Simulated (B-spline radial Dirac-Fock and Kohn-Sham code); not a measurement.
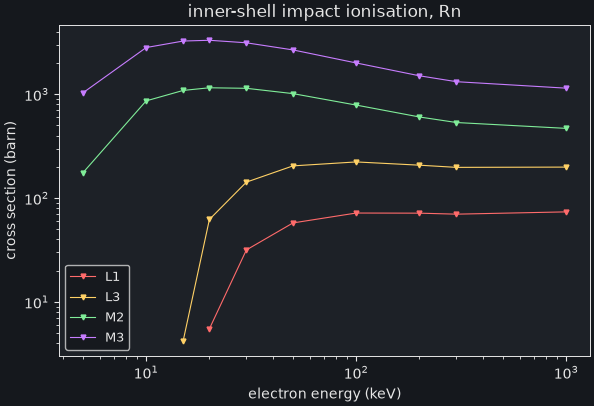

Inner-shell ionisation cross sections by electron impact. It refers to neutral Rn. Level of theory: the relativistic binary-encounter-Bethe model (direct ionisation alone); calculated with a radial B-spline solver. The model is low by up to a factor of two for deep shells of heavy atoms.

L1 (bound by 18.05 keV) is largest at 1.0 MeV among the points computed, 73.7 b; L3 (bound by 14.62 keV) is largest at 100 keV among the points computed, 223 b; M2 (bound by 4.159 keV) is largest at 20 keV among the points computed, 1150 b; M3 (bound by 3.538 keV) is largest at 20 keV among the points computed, 3310 b.
